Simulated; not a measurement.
# How the atoms of Li₃As vibrate

Li₃As, cubic, space group Pm3̄m (No. 221), with a = 4.876 Å. The arrows show how the atoms move in two of the vibrations at the zone centre; half a period later all arrows turn round. Modes computed with PBEsol by linear response (a plane-wave cutoff of 420 eV and 6 × 6 × 6 k-points), at the computed lattice constants.

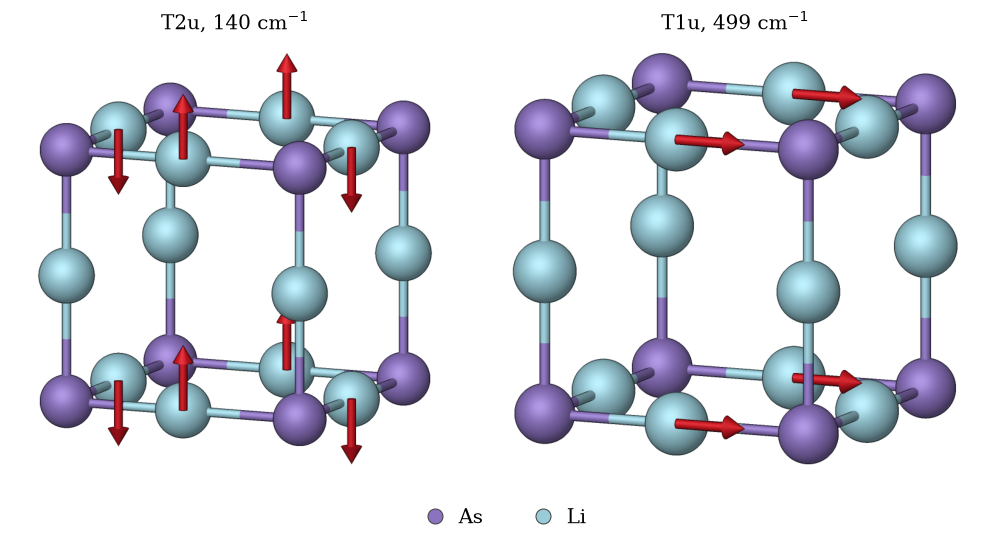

- The T2u mode at 140 cm⁻¹ is threefold, so the motion can also point elsewhere; in it the As atom stays at rest and the Li atoms move.
- The T1u mode at 499 cm⁻¹ is threefold, so the motion can also point elsewhere; in it Li has 93 % of the kinetic energy. It absorbs infrared light.
- For polar vibrations these are the transverse frequencies; the longitudinal partner, which the crystal's own electric field lifts, lies higher.

The structure was drawn up for calculations; no measured crystal of this kind stands behind it.

Measured cost: 58 s on 4 threads of Intel Xeon Platinum 8488C (Sapphire Rapids), shared host (DFPT phonons and Raman tensors, PBEsol, Li3As, 4 atoms, k-mesh 6×6×6, cutoff 420 eV).
